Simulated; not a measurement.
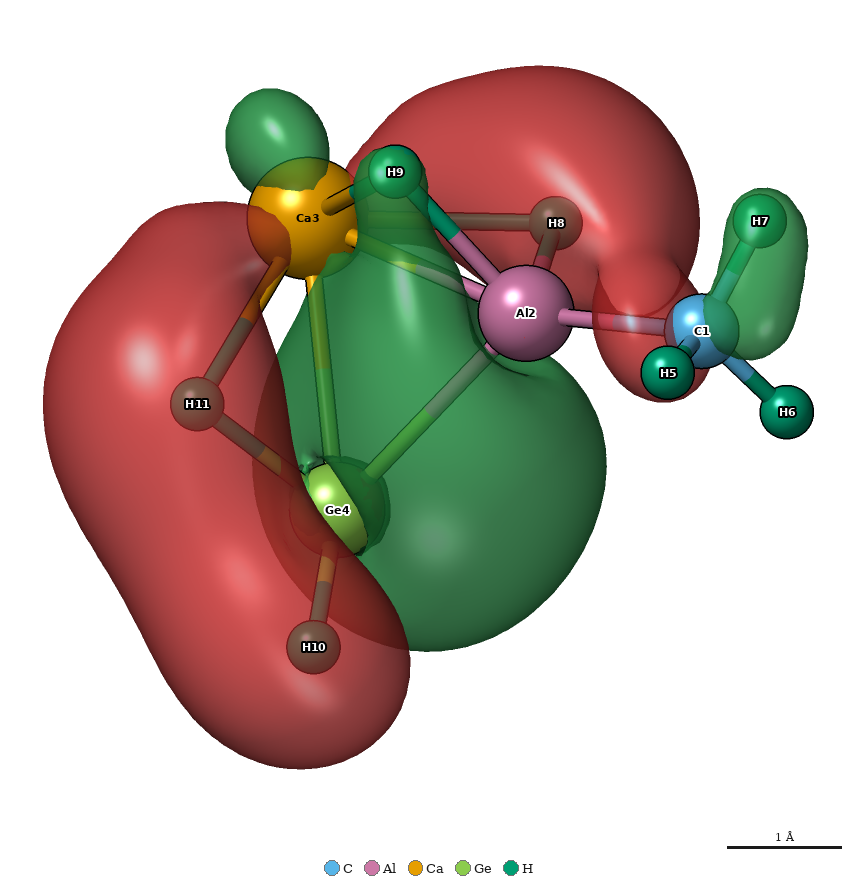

CH₇AlCaGe. The HOMO−1 at ±0.06 Å⁻³ᐟ² (green and red are the two phases), seen at a tilt.

Geometry: r2SCAN-D4/def2-SVP.

Computed with isolated molecule in a Gaussian basis; Kohn-Sham density functional theory, functional PBE0.

The calculation's input:

```
crystal:
  periodic: [false, false, false]
  atoms:
    - {symbol: C, position_ang: [-1.351043, 0.133296, 1.245181]}
    - {symbol: Al, position_ang: [0.125365, -0.683439, 0.243681]}
    - {symbol: Ca, position_ang: [1.908304, -2.354883, -0.879961]}
    - {symbol: Ge, position_ang: [1.848575, 0.199587, -1.546192]}
    - {symbol: H, position_ang: [-0.987017, 0.893224, 1.957159]}
    - {symbol: H, position_ang: [-2.065310, 0.638339, 0.572852]}
    - {symbol: H, position_ang: [-1.918050, -0.616045, 1.823367]}
    - {symbol: H, position_ang: [-0.249626, -2.061602, -0.722780]}
    - {symbol: H, position_ang: [1.201313, -1.733221, 1.082547]}
    - {symbol: H, position_ang: [2.176884, 1.691305, -1.259924]}
    - {symbol: H, position_ang: [3.037007, -0.441457, -0.593610]}
basis:
  gaussian:
    orbitals: def2-TZVPD
hamiltonian:
  xc: pbe0
output: {forces: true, orbitals: {seedname: orbitals}}
```

Command:

```sh
dft run input.yaml --threads 2 --pin off --max-ram 4350MiB --events-out events.jsonl --progress --plain --runs-dir runs
```

**Where does this orbital lie, and at what energy?**

It lies mainly on Ge4 (about 40 %), Al2 (about 15 %), Ca3 (about 10 %), H11 (about 10 %), H8 (about 10 %) and H10 (about 10 %). Its energy is −6.45 eV.

The run behind this (11 atoms in its input) needed 12 s (wall time) on 2 threads of Arm Neoverse V2. The host was shared with other jobs. The program was a development build.
